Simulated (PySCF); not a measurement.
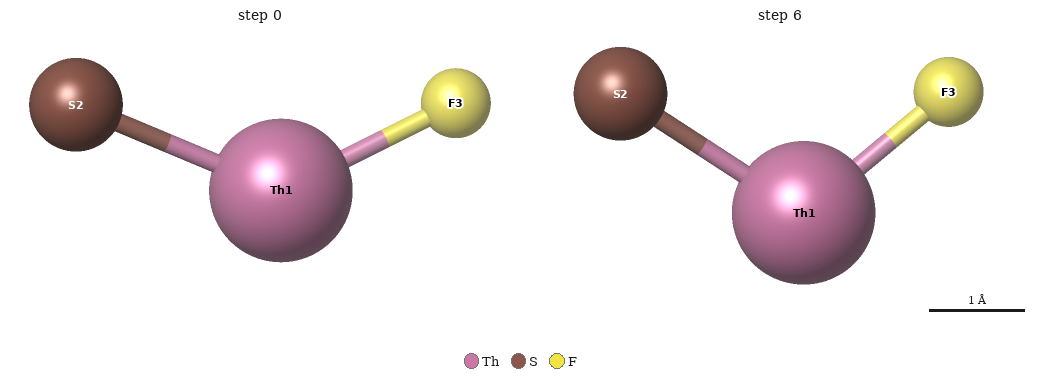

The structure of ThSF (charge +1) before (left) and after (right) a relaxation, at one scale.

A ball-and-stick model, seen from a free direction.

Theory: RKS PBE0, Th Stuttgart RSC 1997 with ECP60, S def2-SVP, F def2-SVP; non-relativistic Hamiltonian with scalar-relativistic core potentials; density fitting (PySCF). Set-up: symmetry kept (Cs).

What changed between the two?

Answer. The atom that moves furthest after the best rigid fit is F3 (0.32 Å). Largest moves by element: F 0.32 Å, S 0.29 Å, Th 0.24 Å. Some distances before and after: Th1–F3 2.104 → 2.023 Å, Th1–S2 2.379 → 2.330 Å. Among the angles between lasting bonds that change: S2–Th1–F3 131.8° → 108.4°. The energy falls by 21.6 kJ/mol in 6 geometry steps. Largest force component: 1.5 eV/Å at the start, 0.0091 eV/Å at the end. Cost: 25 s on 2 threads of Intel(R) Xeon(R) 6975P-C (Granite Rapids), on a shared host, peak memory 0.64 GiB.
